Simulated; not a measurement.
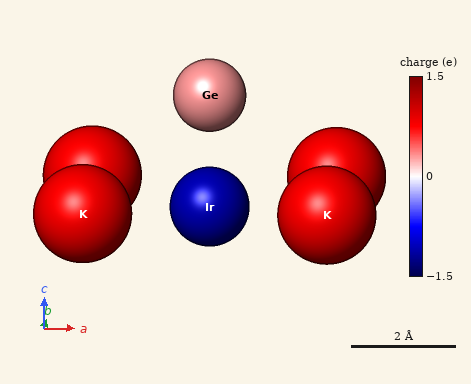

View from the side at a slight tilt, drawn as a spheres-only model. The cell isn't outlined and the vacuum is left out. The atoms of this KGeIr cell are coloured by their Bader charge.

Computed with an electronic-structure code, DFT PBE, scalar-relativistic, plane waves, PAW. Settings: 420 eV cutoff, Brillouin-zone sampling on an 8×8×1 mesh, Gaussian smearing of 0.01 eV, no spin polarisation.

Q: Which atoms are positive and which negative?

A: Most positive: K; most negative: Ir. Charges: about K +0.8 e; Ge +0.3 e; Ir -1.1 e.

The cell started as a structure type filled with these elements by a generator (whether the compound takes this form wasn't checked). Earlier steps of the study may have refined or changed the cell and positions. An electronic-structure calculation with the program was run on it.

Run time: the PBE single point behind this (3 atoms in its input) took 1.9 min of wall time on one thread of Arm Neoverse V2, with a peak memory of 0.85 GiB. The host was shared with other jobs. The program was a development build.
